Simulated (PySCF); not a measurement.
# Run report: HCl, geometry relaxation

The run: geometry relaxation of HCl. Method and program: PBE0-D3(BJ)/def2-SVP geometry optimisation, gas phase (PySCF 2.14.0).

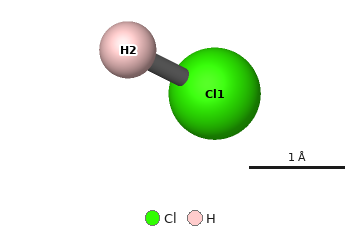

**Figure 1.** The input geometry (ball-and-stick view, seen at an oblique angle; atoms are numbered from 1 in the order of the input).

### Input file
```
{"job": {"xc": "PBE0", "basis": "def2-SVP", "d3": "d3bj", "grid": 1, "kind": "geom"}, "charge": 0, "multiplicity": 1}
Cl     0.639943    -0.002786    -0.002969
H     -0.637186     0.004054    -0.011180
```

The first line tells a small driver script what to run in PySCF; the rest is the geometry in Å.

Machine: 1 CPU thread, shared host.

### Output
```
step   0  E = -460.50235812  max force = 0.005242
step   1  E = -460.50238862  max force = 0.002411
step   2  E = -460.50239746  max force = 0.000094
optimisation converged
```

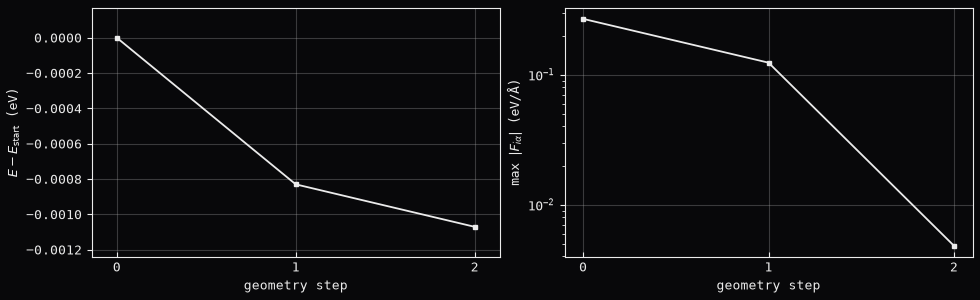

**Figure 2.** Progress of the relaxation, step by step (steps are counted from 0). The energy falls by 0.001 eV in 2 geometry steps. Largest force component: 0.27 eV/Å at the start, 0.0048 eV/Å at the end. No atom moves by more than 0.005 Å after the best rigid fit. Among the contacts that change: Cl1–H2 1.277 → 1.285 Å. (Atoms are counted from 1 in the order of the input.)

### Key numbers

```csv
quantity,value
outcome,converged
total energy,−460.502397 hartree
dipole moment,1.38 D
point group,C*v
wall time,1.7 s
peak memory,0.22 GiB
```
